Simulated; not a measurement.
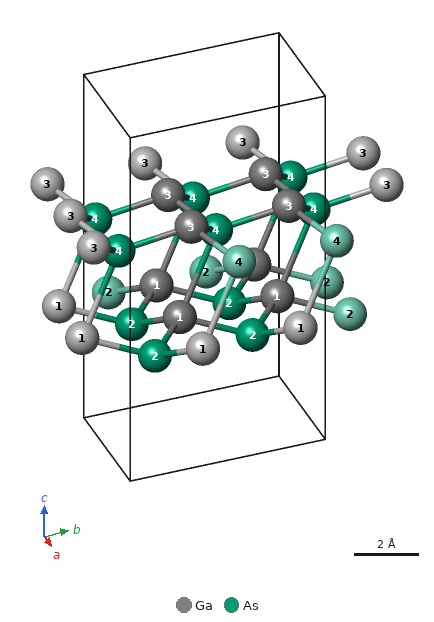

The structure as given in the input (ball-and-stick view of the 2 × 2 repeat of the cell, with the vacuum cut short, seen slightly off an axis; neighbours outside the cell are drawn fainter; atoms are numbered from 1 in the order of the input). Near neighbours in the crystal (not all of them lie inside the picture): Ga has 4 As at 2.42 to 3.00 Å; As has 3 Ga at 2.42 Å; Ga has 3 As at 2.42 Å; As has 4 Ga at 2.42 to 3.00 Å.

**Run report: GaAs, geometry relaxation (part 1 of 2)**

The run: geometry relaxation of GaAs (slab, 4 atoms in the cell). Method and program: DFT PBE+D3(BJ), scalar-relativistic, plane waves, PAW, no spin polarisation.

The input holds or restrains some coordinates. Figures and captions count atoms from 1; the log counts them from 0 in places.

### Input
```yaml
crystal:
  lattice:
    - [4.0237047035, 0.0, 0.0]
    - [-2.0118523518, 3.4846304906, 0.0]
    - [0.0, 0.0, 18.6749930131]
  atoms:
    - { symbol: Ga, position: [0.3333333333, 0.6666666667, 0.2779400595] }
    - { symbol: As, position: [0.6666666667, 0.3333333333, 0.2409639456] }
    - { symbol: Ga, position: [0.8333333333, 0.6666666667, 0.4623990129] }
    - { symbol: As, position: [0.5, 1.0, 0.426180451] }
basis:
  ecutwfc: 420
kpoints:
  mp_grid: { grid: [9, 9, 1] }
hamiltonian:
  xc: pbe
  dispersion: d3bj
scf:
  occupations: { method: gaussian, width: 0.05 }
output:
  forces: true
  eigenvalues: true
relax:
  adjacent_minimum: "off"
  f_tol: 0.003
  max_steps: 20
  constraints: [{ site: 1 }, { sites: [0, 2, 3], fix: xy }]
efield:
  axis: 3
  dipole_correction: true
  ramp_width: 0.04
```

Run as:
```bash
dft run input.yaml --threads 1 --pin off --max-ram 3072MiB --backend cpu --events-out ev --progress --plain --runs-dir out
```

### Output
```
Engine: dft, aarch64-unknown-linux-gnu
Pseudopotentials: kind: paw
Pseudopotential: Ga, paw, valence charge 13, recommended cutoff 420 eV (normal), Ga.paw
Pseudopotential: As, paw, valence charge 15, recommended cutoff 420 eV (normal), As.paw
Functional definition: PBE
  parameter kappa = 0.804
  parameter beta = 0.06672455060314922
  exchange = pbe_x(kappa = kappa, mu = beta*pi^2/3)
  correlation = pbe_c(beta = beta)
Crystal: 4 atoms, lattice volume = 261.844 Å³
Basis set: ecut = 420 eV, 5151 PW (Γ), exchange–correlation on 54×54×250 points (8 copies of the dense FFT grid, shifted against one another)
Bands: 34, of which v1, the nominal top of the filled ones, is band 28 counted from 1 (27 counted from 0)
Symmetry: 2 space group operations
Space group: Cm (ITA 8), of the structure as read, at distance tolerance 6.4e-5 Å
k-points: 25 of 81 (time reversal used)
Non-local potential: Ga, projectors of the file, l = 0: 2, l = 1: 2, l = 2: 3, l = 3: 1
Non-local potential: As, projectors of the file, l = 0: 2, l = 1: 2, l = 2: 3, l = 3: 1
PAW form: soft (Blöchl's): semilocal exchange-correlation on the pseudo side does not see the compensation charge
PAW one-centre angular grid: Ga, 590 points (default); XC on 64 Gauss nodes
PAW one-centre angular grid: As, 590 points (default); XC on 64 Gauss nodes
Initial density: superposition of atomic densities (neutral atoms: chi_scale 0, normalization atom), corrected by the library's trained network
Initial wavefunctions: pseudopotential atomic-orbital guess
Functional: x = pbe(κ = 0.804, μ = 0.2195149727645171), c = pbe(β = 0.06672455060314922)
SCF iter   1: F=—  HF=-17278.912643 eV  |F-HF|=—  |Δ(HF+E_count)|=         —  Δρ=2.19e-3  dr2=8.59e-2  ethr=1.77e-3  p=0.099 e·Å  D=6.86e-2 V/Å  ΔV_dip=-1.28 eV  dr2_dipole=2.95e-2  V_vac-E_F(+/−)=3.81/5.09 eV  ⟨swp⟩=7.0  Hψ=3659  notcnv=0  defer=2
efield: sawtooth ramp at fractional position 0.8317 (placed from the atoms, in the widest stretch of the axis that holds none; the zero of the levels goes with the place), width 0.0400; the density the first Hamiltonian is built on has a dipole p = 0.099 e·Å; the dipole correction subtracts the counter field D = 6.86e-2 V/Å, which shifts the + side's vacuum level by -1.28 eV against the − side's; the planar-averaged density in the ramp window peaks in size at 7.0e-5 e/Å³
preconditioner: auto → Resta (q_TF=auto, 2.110 Å⁻¹)  ε∞=2.0  [insulator: Δε(μ)=0.255 eV  Ē_g=13.865 eV  σ=0.050 eV  W_gap=1.00  n_scr=54 (ndim 8)  ℏωp=13.8 eV  f_vac=0.598  D(μ)=0.00/eV (n_scr^D=0)  ε∞_Penn≈2.0  vacuum switching on, ρ_ref=1.4e-2 e/Å³]
SCF iter   2: F=—  HF=-17278.960287 eV  |F-HF|=—  |Δ(HF+E_count)|=   4.76e-2  Δρ=5.30e-3  dr2=8.85e-1  ethr=1.53e-4  p=0.179 e·Å  D=1.24e-1 V/Å  ΔV_dip=-2.31 eV  dr2_dipole=4.24e-1  V_vac-E_F(+/−)=3.35/5.66 eV  ⟨swp⟩=3.2  Hψ=1357  notcnv=0  defer=37
preconditioner: auto → LDOS  [metal: Δε(μ)=0.072 eV  Ē_g=13.784 eV  σ=0.050 eV  W_gap=0.48  n_scr=54 (ndim 8)  ℏωp=13.8 eV  f_vac=0.598  D(μ)=2.92/eV (n_scr^D=8)  β→1.0]
SCF iter   3: F=—  HF=-17278.902591 eV  |F-HF|=—  |Δ(HF+E_count)|=   5.77e-2  Δρ=1.02e-3  dr2=1.02e-2  ethr=1.53e-4  p=0.117 e·Å  D=8.11e-2 V/Å  ΔV_dip=-1.51 eV  dr2_dipole=3.52e-3  V_vac-E_F(+/−)=3.79/5.30 eV  ⟨swp⟩=3.3  Hψ=1206  notcnv=0  defer=38
SCF iter   4: F=—  HF=-17278.901949 eV  |F-HF|=—  |Δ(HF+E_count)|=   6.42e-4  Δρ=5.81e-4  dr2=2.66e-3  ethr=1.82e-5  p=0.118 e·Å  D=8.19e-2 V/Å  ΔV_dip=-1.53 eV  dr2_dipole=1.02e-3  V_vac-E_F(+/−)=3.81/5.34 eV  ⟨swp⟩=2.0  Hψ=1564  notcnv=0  defer=43
SCF iter   5: F=—  HF=-17278.901430 eV  |F-HF|=—  |Δ(HF+E_count)|=   5.19e-4  Δρ=2.26e-4  dr2=6.86e-4  ethr=4.76e-6  p=0.121 e·Å  D=8.34e-2 V/Å  ΔV_dip=-1.56 eV  dr2_dipole=2.45e-4  V_vac-E_F(+/−)=3.79/5.35 eV  ⟨swp⟩=2.0  Hψ=1101  notcnv=0  defer=43
SCF iter   6: F=—  HF=-17278.901332 eV  |F-HF|=—  |Δ(HF+E_count)|=   9.85e-5  Δρ=5.08e-5  dr2=2.82e-5  ethr=1.23e-6  p=0.122 e·Å  D=8.41e-2 V/Å  ΔV_dip=-1.57 eV  dr2_dipole=9.84e-6  V_vac-E_F(+/−)=3.79/5.36 eV  ⟨swp⟩=2.0  Hψ=1236  notcnv=0  defer=43
SCF iter   7: F=—  HF=-17278.901317 eV  |F-HF|=—  |Δ(HF+E_count)|=   1.52e-5  Δρ=9.21e-6  dr2=2.47e-7  ethr=5.03e-8  p=0.122 e·Å  D=8.43e-2 V/Å  ΔV_dip=-1.57 eV  dr2_dipole=2.48e-10  V_vac-E_F(+/−)=3.78/5.36 eV  ⟨swp⟩=2.2  Hψ=953  notcnv=0  defer=43
iter 8 did not close the SCF: its close was put off until two iterations running show no level that it waits for move by more than its bar (scf_convergence_deferred on its scf_iter line)
SCF iter   8: F=-17278.901317 eV  HF=-17278.901317 eV  |F-HF|=1.01e-7  |Δ(HF+E_count)|=   3.14e-7  Δρ=3.47e-6  dr2=1.01e-7  ethr=4.02e-10  p=0.122 e·Å  D=8.43e-2 V/Å  ΔV_dip=-1.57 eV  dr2_dipole=4.01e-8  V_vac-E_F(+/−)=3.78/5.36 eV  ⟨swp⟩=13.5  Hψ=4205  notcnv=0
iter 9 did not close the SCF: its close was put off until two iterations running show no level that it waits for move by more than its bar (scf_convergence_deferred on its scf_iter line)
SCF iter   9: F=-17278.901317 eV  HF=-17278.901317 eV  |F-HF|=6.17e-9  |Δ(HF+E_count)|=   1.94e-8  Δρ=1.03e-6  dr2=7.88e-9  ethr=1.81e-10  p=0.122 e·Å  D=8.43e-2 V/Å  ΔV_dip=-1.57 eV  dr2_dipole=2.97e-9  V_vac-E_F(+/−)=3.78/5.36 eV  ⟨swp⟩=4.6  Hψ=3218  notcnv=0
SCF iter  10: F=-17278.901317 eV  HF=-17278.901317 eV  |F-HF|=1.53e-10  |Δ(HF+E_count)|=   3.14e-9  Δρ=4.16e-7  dr2=5.20e-10  ethr=1.41e-11  p=0.122 e·Å  D=8.43e-2 V/Å  ΔV_dip=-1.57 eV  dr2_dipole=8.97e-11  V_vac-E_F(+/−)=3.78/5.36 eV  ⟨swp⟩=3.2  Hψ=2697  notcnv=0
SCF 1 converged in 10 iterations: F = -17278.901317 eV  dr2 = 5.20e-10
  greatest PAW one-centre occupation: 0.999 electrons in one spin orbital (limit 2), on the As atom at site 3 (counted from 0), in its partial waves of l = 2
relax step   1: F+E_penalty+E_count = -17278.90131688 eV  Δ(F+E_penalty+E_count) = +0.000e0 eV  max|allowed force component| = 1.894e-2 eV/Å  Δτ_max = 0.0000 Å  (10 SCF iters, dr2 threshold 2.25e-7 eV, accepted)
Initial density: handed on by an earlier stage of this run
Initial wavefunctions: those handed on with the density
iter 1 solved again at ethr=1.02e-5 eV; its pass at ethr=3.10e-3 eV (dr2=5.69e-3 eV) is discarded
SCF iter   1: F=—  HF=-17278.902604 eV  |F-HF|=—  |Δ(HF+E_count)|=         —  Δρ=1.79e-3  dr2=5.77e-3  ethr=1.02e-5  p=0.122 e·Å  D=8.43e-2 V/Å  ΔV_dip=-1.57 eV  dr2_dipole=3.40e-5  V_vac-E_F(+/−)=3.79/5.37 eV  ⟨swp⟩=2.0  Hψ=2909  notcnv=0  defer=42
efield: sawtooth ramp at fractional position 0.8317 (handed on by an earlier solve), width 0.0400; the density the first Hamiltonian is built on has a dipole p = 0.122 e·Å; the dipole correction subtracts the counter field D = 8.43e-2 V/Å, which shifts the + side's vacuum level by -1.57 eV against the − side's; the planar-averaged density in the ramp window peaks in size at 6.2e-6 e/Å³
preconditioner: auto → Resta (q_TF=auto, 2.110 Å⁻¹)  ε∞=2.0  [insulator: Δε(μ)=0.180 eV  Ē_g=13.851 eV  σ=0.050 eV  W_gap=0.99  n_scr=54 (ndim 8)  ℏωp=13.8 eV  f_vac=0.595  D(μ)=0.10/eV (n_scr^D=0)  ε∞_Penn≈2.0  vacuum switching on, ρ_ref=1.4e-2 e/Å³]
SCF iter   2: F=—  HF=-17278.902139 eV  |F-HF|=—  |Δ(HF+E_count)|=   4.65e-4  Δρ=8.89e-4  dr2=1.83e-3  ethr=1.02e-5  p=0.120 e·Å  D=8.29e-2 V/Å  ΔV_dip=-1.55 eV  dr2_dipole=4.34e-4  V_vac-E_F(+/−)=3.82/5.37 eV  ⟨swp⟩=2.0  Hψ=1227  notcnv=0  defer=42
SCF iter   3: F=—  HF=-17278.902619 eV  |F-HF|=—  |Δ(HF+E_count)|=   4.80e-4  Δρ=5.55e-4  dr2=5.10e-3  ethr=3.27e-6  p=0.130 e·Å  D=9.01e-2 V/Å  ΔV_dip=-1.68 eV  dr2_dipole=2.29e-3  V_vac-E_F(+/−)=3.72/5.40 eV  ⟨swp⟩=2.0  Hψ=935  notcnv=0  defer=42  recentre
SCF iter   4: F=—  HF=-17278.902194 eV  |F-HF|=—  |Δ(HF+E_count)|=   4.25e-4  Δρ=2.82e-4  dr2=7.46e-4  ethr=3.27e-6  p=0.122 e·Å  D=8.44e-2 V/Å  ΔV_dip=-1.58 eV  dr2_dipole=3.48e-4  V_vac-E_F(+/−)=3.78/5.35 eV  ⟨swp⟩=2.0  Hψ=922  notcnv=0  defer=42
SCF iter   5: F=—  HF=-17278.902145 eV  |F-HF|=—  |Δ(HF+E_count)|=   4.94e-5  Δρ=8.07e-5  dr2=1.56e-5  ethr=1.33e-6  p=0.125 e·Å  D=8.65e-2 V/Å  ΔV_dip=-1.61 eV  dr2_dipole=2.50e-7  V_vac-E_F(+/−)=3.75/5.37 eV  ⟨swp⟩=2.0  Hψ=859  notcnv=0  defer=42
SCF iter   6: F=—  HF=-17278.902131 eV  |F-HF|=—  |Δ(HF+E_count)|=   1.35e-5  Δρ=2.15e-5  dr2=1.93e-6  ethr=2.79e-8  p=0.125 e·Å  D=8.67e-2 V/Å  ΔV_dip=-1.62 eV  dr2_dipole=6.85e-7  V_vac-E_F(+/−)=3.75/5.37 eV  ⟨swp⟩=2.4  Hψ=1226  notcnv=0  defer=42
SCF iter   7: F=—  HF=-17278.902131 eV  |F-HF|=—  |Δ(HF+E_count)|=   8.48e-8  Δρ=8.23e-6  dr2=1.85e-7  ethr=3.45e-9  p=0.125 e·Å  D=8.66e-2 V/Å  ΔV_dip=-1.62 eV  dr2_dipole=4.24e-8  V_vac-E_F(+/−)=3.75/5.37 eV  ⟨swp⟩=2.2  Hψ=1245  notcnv=0  defer=42
SCF iter   8: F=—  HF=-17278.902131 eV  |F-HF|=—  |Δ(HF+E_count)|=   8.95e-8  Δρ=1.95e-6  dr2=3.27e-8  ethr=3.30e-10  p=0.125 e·Å  D=8.66e-2 V/Å  ΔV_dip=-1.62 eV  dr2_dipole=1.29e-8  V_vac-E_F(+/−)=3.75/5.37 eV  ⟨swp⟩=2.0  Hψ=1134  notcnv=0  defer=42
SCF iter   9: F=-17278.902131 eV  HF=-17278.902131 eV  |F-HF|=3.10e-9  |Δ(HF+E_count)|=   8.97e-9  Δρ=7.29e-7  dr2=3.88e-9  ethr=4.00e-11  p=0.125 e·Å  D=8.66e-2 V/Å  ΔV_dip=-1.62 eV  dr2_dipole=1.50e-9  V_vac-E_F(+/−)=3.75/5.37 eV  ⟨swp⟩=10.6  Hψ=3529  notcnv=0
SCF 2 converged in 9 iterations: F = -17278.902131 eV  dr2 = 3.88e-9
relax step   2: F+E_penalty+E_count = -17278.90213112 eV  Δ(F+E_penalty+E_count) = -8.142e-4 eV  max|allowed force component| = 3.040e-2 eV/Å  Δτ_max = 0.0614 Å  (9 SCF iters, dr2 threshold 2.24e-8 eV, accepted)
SCF iter   1: F=—  HF=-17278.902333 eV  |F-HF|=—  |Δ(HF+E_count)|=         —  Δρ=1.08e-4  dr2=2.51e-5  ethr=2.72e-7  p=0.125 e·Å  D=8.66e-2 V/Å  ΔV_dip=-1.62 eV  dr2_dipole=7.46e-7  V_vac-E_F(+/−)=3.75/5.36 eV  ⟨swp⟩=2.1  Hψ=1742  notcnv=0  defer=42
efield: sawtooth ramp at fractional position 0.8317 (handed on by an earlier solve), width 0.0400; the density the first Hamiltonian is built on has a dipole p = 0.125 e·Å; the dipole correction subtracts the counter field D = 8.66e-2 V/Å, which shifts the + side's vacuum level by -1.62 eV against the − side's; the planar-averaged density in the ramp window peaks in size at 6.4e-6 e/Å³
preconditioner: auto → Resta (q_TF=auto, 2.110 Å⁻¹)  ε∞=2.0  [insulator: Δε(μ)=0.182 eV  Ē_g=13.844 eV  σ=0.050 eV  W_gap=0.99  n_scr=54 (ndim 8)  ℏωp=13.8 eV  f_vac=0.595  D(μ)=0.09/eV (n_scr^D=0)  ε∞_Penn≈2.0  vacuum switching on, ρ_ref=1.4e-2 e/Å³]
SCF iter   2: F=—  HF=-17278.902314 eV  |F-HF|=—  |Δ(HF+E_count)|=   1.91e-5  Δρ=5.37e-5  dr2=1.88e-5  ethr=4.49e-8  p=0.126 e·Å  D=8.69e-2 V/Å  ΔV_dip=-1.62 eV  dr2_dipole=8.17e-6  V_vac-E_F(+/−)=3.75/5.37 eV  ⟨swp⟩=2.3  Hψ=1211  notcnv=0  defer=42
SCF iter   3: F=—  HF=-17278.902315 eV  |F-HF|=—  |Δ(HF+E_count)|=   8.63e-7  Δρ=4.42e-5  dr2=2.63e-5  ethr=3.36e-8  p=0.125 e·Å  D=8.63e-2 V/Å  ΔV_dip=-1.61 eV  dr2_dipole=1.19e-5  V_vac-E_F(+/−)=3.75/5.36 eV  ⟨swp⟩=2.0  Hψ=901  notcnv=0  defer=42
SCF iter   4: F=—  HF=-17278.902312 eV  |F-HF|=—  |Δ(HF+E_count)|=   2.85e-6  Δρ=1.72e-5  dr2=5.82e-7  ethr=3.36e-8  p=0.125 e·Å  D=8.66e-2 V/Å  ΔV_dip=-1.62 eV  dr2_dipole=1.35e-7  V_vac-E_F(+/−)=3.75/5.37 eV  ⟨swp⟩=2.0  Hψ=880  notcnv=0  defer=42
SCF iter   5: F=-17278.902312 eV  HF=-17278.902312 eV  |F-HF|=1.27e-8  |Δ(HF+E_count)|=   6.00e-8  Δρ=4.20e-6  dr2=3.95e-8  ethr=1.03e-10  p=0.125 e·Å  D=8.66e-2 V/Å  ΔV_dip=-1.62 eV  dr2_dipole=4.54e-11  V_vac-E_F(+/−)=3.75/5.37 eV  ⟨swp⟩=8.5  Hψ=3862  notcnv=0
SCF 3 converged in 5 iterations: F = -17278.902312 eV  dr2 = 3.95e-8
relax step   3: F+E_penalty+E_count = -17278.90231236 eV  Δ(F+E_penalty+E_count) = -1.812e-4 eV  max|allowed force component| = 2.289e-2 eV/Å  Δτ_max = 0.0035 Å  (5 SCF iters, dr2 threshold 5.78e-8 eV, accepted)
```

Run time: the PBE+D3(BJ) relaxation behind this (4 atoms in its input) took 3 min of wall time on one thread of Arm Neoverse N1, with a peak memory of 0.51 GiB. The host was shared, so the time is rough. The program was a development build.
